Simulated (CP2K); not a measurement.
# doublet SnSe+: a chain of runs

We compute energy and forces (doublet SnSe+, UPBE/ccGRB-D), then energy and forces (singlet SnSe, PBE/ccGRB-T), then energy and forces (doublet SnSe+, UPBE/ccGRB-T), then energy and gradient (singlet SnSe, PBE/ccGRB-Q), then energy and forces (doublet SnSe+, UPBE/ccGRB-Q) of SeSn. 

Program for the calculation: CP2K 2026.2.

### 1 The molecule

SnSe+: 2 atoms, total charge +1, spin state doublet. SMILES of the parent species: `[Se][Sn]`. Geometry: a GFN2-xTB relaxation, a rough one for these elements and not checked as a minimum. That shape belongs to the parent species and isn't relaxed for this state.

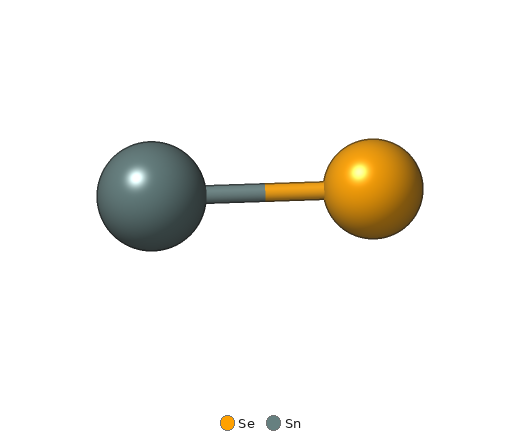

The structure, seen from a chosen angle (selenium orange, tin teal).

### 2 Energy and gradient at UPBE/ccGRB-D (core potential) (run 1)

The input, molecule.xyz:

```xyz
2

Se     0.000000     0.000000     0.000000
Sn     0.000000     0.000000     2.338340
```

The input, gas.inp:

```
&GLOBAL
   PROJECT_NAME gas
   RUN_TYPE ENERGY_FORCE
   PRINT_LEVEL MEDIUM
&END GLOBAL

&FORCE_EVAL
   METHOD QUICKSTEP
   &DFT
      BASIS_SET_FILE_NAME BASIS_ccGRB_UZH
      POTENTIAL_FILE_NAME POTENTIAL_UZH
      CHARGE 1
      MULTIPLICITY 2
      UKS T
      &QS
         METHOD GPW
         EPS_DEFAULT 1.0E-10
      &END QS
      &MGRID
         CUTOFF 400
         REL_CUTOFF 50
         NGRIDS 4
      &END MGRID
      &POISSON
         PERIODIC NONE
         POISSON_SOLVER MULTIPOLE
      &END POISSON
      &SCF
         SCF_GUESS ATOMIC
         EPS_SCF 1.0E-06
         MAX_SCF 50
         &OT
            MINIMIZER DIIS
            PRECONDITIONER FULL_ALL
         &END OT
         &OUTER_SCF
            EPS_SCF 1.0E-06
            MAX_SCF 5
         &END OUTER_SCF
      &END SCF
      &XC
         &XC_FUNCTIONAL PBE
         &END XC_FUNCTIONAL
      &END XC
      &PRINT
         &MOMENTS
            PERIODIC F
            REFERENCE COM
            MAX_MOMENT 1
         &END MOMENTS
         &MO_CUBES
            NLUMO 1
            NHOMO -1
            WRITE_CUBE F
         &END MO_CUBES
         &HIRSHFELD OFF
         &END HIRSHFELD
      &END PRINT
   &END DFT
   &SUBSYS
      &CELL
         ABC 8.2 8.2 10.5
         PERIODIC NONE
      &END CELL
      &TOPOLOGY
         COORD_FILE_NAME molecule.xyz
         COORD_FILE_FORMAT XYZ
         &CENTER_COORDINATES
         &END CENTER_COORDINATES
      &END TOPOLOGY
      &KIND Se
         BASIS_SET ccGRB-D-q6
         POTENTIAL GTH-PBE-q6
      &END KIND
      &KIND Sn
         BASIS_SET ccGRB-D-q4
         POTENTIAL GTH-PBE-q4
      &END KIND
   &END SUBSYS
   &PRINT
      &FORCES ON
      &END FORCES
   &END PRINT
&END FORCE_EVAL
```

Run with:

```sh
OMP_NUM_THREADS=2 cp2k.psmp gas.inp > gas.out
```

Log:

```text
CP2K| version string:                                       CP2K version 2026.2
 CP2K| Input file name                                                   gas.inp

[... 302 lines left out ...]
  Decoupling Energy:                                               0.0970691697
[... 134 lines left out ...]
  Decoupling Energy:                                               0.0970692228
[... 134 lines left out ...]
  Decoupling Energy:                                               0.0970691448
[... 143 lines left out ...]
  Hartree energy:                                              11.67769210923807
[... 133 lines left out ...]
  Total energy:                                               -12.54007835962994
[... 133 lines left out ...]
  outer SCF loop FAILED to converge after    6 iterations or  300 steps
[... 1 line left out ...]
 *******************************************************************************
 *   ___                                                                       *
 *  /   \                                                                      *
 * [ABORT]                                                                     *
 *  \___/     SCF run NOT converged. To continue the calculation regardless,   *
 *    |             please set the keyword IGNORE_CONVERGENCE_FAILURE.         *
 *  O/|                                                                        *
 * /| |                                                                        *
 * / \                                                            qs_scf.F:702 *
 *******************************************************************************

 ===== Routine Calling Stack =====

            4 scf_env_do_scf
            3 qs_energies
            2 qs_forces
            1 CP2K

Program received signal SIGABRT: Process abort signal.
```

It took 4.2 min on 2 threads of Arm Neoverse V1, shared host; peak memory 0.76 GiB.

The iterations ended before the threshold was met.

### 3 Singlet neutral SnSe: energy and gradient at PBE/ccGRB-T (core potential) (run 2)

molecule.xyz is that of step 2.

The input, qs.inp:

```
&GLOBAL
 PROJECT_NAME qs
 RUN_TYPE ENERGY_FORCE
 PRINT_LEVEL MEDIUM
&END
&FORCE_EVAL
 METHOD QS
 &DFT
  BASIS_SET_FILE_NAME BASIS_ccGRB_UZH
  POTENTIAL_FILE_NAME POTENTIAL_UZH
  &QS
   METHOD GPW
   EPS_DEFAULT 1.0E-10
  &END
  &MGRID
   CUTOFF 400
   REL_CUTOFF 50
   NGRIDS 4
  &END
  &POISSON
   PERIODIC NONE
   POISSON_SOLVER MULTIPOLE
  &END
  &SCF
   SCF_GUESS ATOMIC
   EPS_SCF 1.0E-06
   MAX_SCF 50
   &OT
    MINIMIZER DIIS
    PRECONDITIONER FULL_ALL
   &END
   &OUTER_SCF
    EPS_SCF 1.0E-06
    MAX_SCF 10
   &END
  &END
  &XC
   &XC_FUNCTIONAL PBE
   &END
  &END
  &PRINT
   &MOMENTS
    PERIODIC F
    REFERENCE COM
    MAX_MOMENT 1
   &END
   &MO_CUBES
    NLUMO 3
    NHOMO -1
    WRITE_CUBE F
   &END
   &HIRSHFELD OFF
   &END
  &END
 &END
 &SUBSYS
  &CELL
   ABC 8.2 8.2 10.5
   PERIODIC NONE
  &END
  &TOPOLOGY
   COORD_FILE_NAME molecule.xyz
   COORD_FILE_FORMAT XYZ
   &CENTER_COORDINATES
   &END
  &END
  &KIND Se
   BASIS_SET ccGRB-T-q6
   POTENTIAL GTH-PBE-q6
  &END
  &KIND Sn
   BASIS_SET ccGRB-T-q4
   POTENTIAL GTH-PBE-q4
  &END
 &END
 &PRINT
  &FORCES ON
  &END
 &END
&END
```

Run with:

```sh
OMP_NUM_THREADS=2 cp2k.psmp qs.inp > qs.out
```

Log:

```text
CP2K| version string:                                       CP2K version 2026.2
 CP2K| Input file name                                                    qs.inp

[... 397 lines left out ...]
  Decoupling Energy:                                               0.0000779660
[... 247 lines left out ...]
  Decoupling Energy:                                               0.0000719574
[... 247 lines left out ...]
  Decoupling Energy:                                               0.0011008175
[... 247 lines left out ...]
  Decoupling Energy:                                               0.0009470517
[... 247 lines left out ...]
  Decoupling Energy:                                               0.0185525122
[... 235 lines left out ...]
  outer SCF loop FAILED to converge after   11 iterations or  550 steps
[... 1 line left out ...]
 *******************************************************************************
 *   ___                                                                       *
 *  /   \                                                                      *
 * [ABORT]                                                                     *
 *  \___/     SCF run NOT converged. To continue the calculation regardless,   *
 *    |             please set the keyword IGNORE_CONVERGENCE_FAILURE.         *
 *  O/|                                                                        *
 * /| |                                                                        *
 * / \                                                            qs_scf.F:702 *
 *******************************************************************************

 ===== Routine Calling Stack =====

            4 scf_env_do_scf
            3 qs_energies
            2 qs_forces
            1 CP2K

Program received signal SIGABRT: Process abort signal.
```

It took 4.9 min on 2 threads of Arm Neoverse V1, shared host; peak memory 0.62 GiB.

The run stopped without converging.

Runs 3 to 4 aren't shown in full; the table further down has their settings and results.

### 4 Energy and gradient at UPBE/ccGRB-Q (core potential) (run 5)

molecule.xyz is that of step 3.

The input, calc.inp:

```
&GLOBAL
   PROJECT_NAME calc
   RUN_TYPE ENERGY_FORCE
   PRINT_LEVEL MEDIUM
&END GLOBAL

&FORCE_EVAL
   METHOD QS
   &DFT
      BASIS_SET_FILE_NAME BASIS_ccGRB_UZH
      POTENTIAL_FILE_NAME POTENTIAL_UZH
      CHARGE 1
      MULTIPLICITY 2
      LSD T
      &QS
         METHOD GPW
         EPS_DEFAULT 1.0E-10
      &END QS
      &MGRID
         CUTOFF 400
         REL_CUTOFF 50
         NGRIDS 4
      &END MGRID
      &POISSON
         PERIODIC NONE
         POISSON_SOLVER MULTIPOLE
      &END POISSON
      # SCF settings
      &SCF
         SCF_GUESS ATOMIC
         EPS_SCF 1.0E-06
         MAX_SCF 50
         &OT ON
            MINIMIZER DIIS
            PRECONDITIONER FULL_ALL
         &END OT
         &OUTER_SCF
            EPS_SCF 1.0E-06
            MAX_SCF 5
         &END OUTER_SCF
      &END SCF
      # exchange and correlation
      &XC
         &XC_FUNCTIONAL PBE
         &END XC_FUNCTIONAL
      &END XC
      &PRINT
         &MOMENTS
            PERIODIC F
            REFERENCE COM
            MAX_MOMENT 1
         &END MOMENTS
         &MO_CUBES
            NLUMO 1
            NHOMO -1
            WRITE_CUBE F
         &END MO_CUBES
         &HIRSHFELD OFF
         &END HIRSHFELD
      &END PRINT
   &END DFT
   &SUBSYS
      &CELL
         ABC [angstrom] 8.2 8.2 10.5
         PERIODIC NONE
      &END CELL
      &TOPOLOGY
         COORD_FILE_NAME molecule.xyz
         COORD_FILE_FORMAT XYZ
         &CENTER_COORDINATES
         &END CENTER_COORDINATES
      &END TOPOLOGY
      &KIND Se
         BASIS_SET ccGRB-Q-q6
         POTENTIAL GTH-PBE-q6
      &END KIND
      &KIND Sn
         BASIS_SET ccGRB-Q-q4
         POTENTIAL GTH-PBE-q4
      &END KIND
   &END SUBSYS
   # extra output
   &PRINT
      &FORCES ON
      &END FORCES
   &END PRINT
&END FORCE_EVAL
```

Run with:

```sh
OMP_NUM_THREADS=2 cp2k.psmp calc.inp > calc.out
```

Log:

```text
CP2K| version string:                                       CP2K version 2026.2
[...]
 GLOBAL| Method name                                                        CP2K
[...]
 GLOBAL| Run type                                                   ENERGY_FORCE
[...]
 DFT| Spin unrestricted (spin-polarized) Kohn-Sham calculation               UKS
 DFT| Multiplicity                                                             2
[...]
 DFT| Charge                                                                   1
[...]
 FUNCTIONAL| PBE:
 QS| Method:                                                                 GPW
[...]
 QS| Density cutoff [a.u.]:                                                200.0
[...]
 QS| Relative density cutoff [a.u.]:                                        25.0
[...]
                             - Atoms:                                          2
[...]
                             - Spherical basis functions:                    108
[...]
 Number of electrons:                                                          5
[...]
     1 OT DIIS     0.15E+00    0.9     0.03591548       -12.3169035063 -1.23E+01
[...]
    31 OT DIIS     0.15E+00    0.9     0.00000042       -12.5679256764 -4.38E-09
  *** SCF run converged in    31 steps ***
[...]
  Overlap energy of the core charge distribution:               0.00000012884817
  Self energy of the core charge distribution:                -27.35577019872872
  Core Hamiltonian energy:                                      5.82552942609414
  Hartree energy:                                              11.73193183131275
  Exchange-correlation energy:                                 -2.76961686397147
  Total energy:                                               -12.56792567644512
[...]
                     Mulliken Population Analysis
 #  Atom  Element  Kind  Atomic population (alpha,beta) Net charge  Spin moment
       1     Se       1         3.430887     2.493378     0.075735     0.937509
       2     Sn       2         1.569113     1.506622     0.924265     0.062491
 # Total charge and spin        5.000000     4.000000     1.000000     1.000000
[...]
 HOMO - LUMO gap [eV] :    0.365337
[...]
 ENERGY| Total FORCE_EVAL ( QS ) energy [hartree]            -12.567925677052592
 FORCES| Atomic forces [hartree/bohr]
 FORCES|   Atom     x               y               z               |f|
 FORCES|      1 -6.89638883E-09  3.01231281E-07 -5.68238733E-02   5.68238733E-02
 FORCES|      2  6.89755364E-09 -3.01231514E-07  5.68237443E-02   5.68237443E-02
 FORCES| Sum     1.16481743E-12 -2.33018452E-13 -1.28945538E-07
 FORCES| Total atomic force                                       1.28945538E-07
[...]
```

Wall time 2.1 min (2 threads of Arm Neoverse V1, shared host); peak memory 0.76 GiB.

### 5 The series

| run | level | outer scf | virtuals after ot | partner | energy (Eh) | wall time |
| --- | --- | --- | --- | --- | --- | --- |
| 1 | UPBE/ccGRB-D (core potential) | 5 | 1 | cation | not converged | 4.2 min |
| 2 | PBE/ccGRB-T (core potential) | 10 | 3 | base | not converged | 4.9 min |
| 3 | UPBE/ccGRB-T (core potential) | 5 | 1 | cation | -12.562386 | 59 s |
| 4 | PBE/ccGRB-Q (core potential) | 10 | 3 | base | -12.894799 | 11 s |
| 5 | UPBE/ccGRB-Q (core potential) | 5 | 1 | cation | -12.567926 | 2.1 min |

### 6 Summary of results

| quantity | value |
| --- | --- |
| run 5, UPBE/ccGRB-Q: total energy | -12.56793 Eh |
| run 5, UPBE/ccGRB-Q: HOMO energy (highest over α and β) | -12.25 eV |
| run 5, UPBE/ccGRB-Q: LUMO energy (lowest over α and β) | -11.88 eV |
| run 5, UPBE/ccGRB-Q: ⟨S²⟩ | 0.755 |
| run 5, UPBE/ccGRB-Q: largest force on an atom | 2.922 eV/Å |
| vertical ionisation energy (to the doublet cation) | 8.895 eV |

The vertical ionisation energy comes to 8.89 eV (858 kJ/mol). −ε(HOMO) before ionisation, 5.87 eV, is 3.02 eV below this ionisation energy. All runs together took 12 min, the longest 4.9 min. 2 of the 5 runs did not end normally.
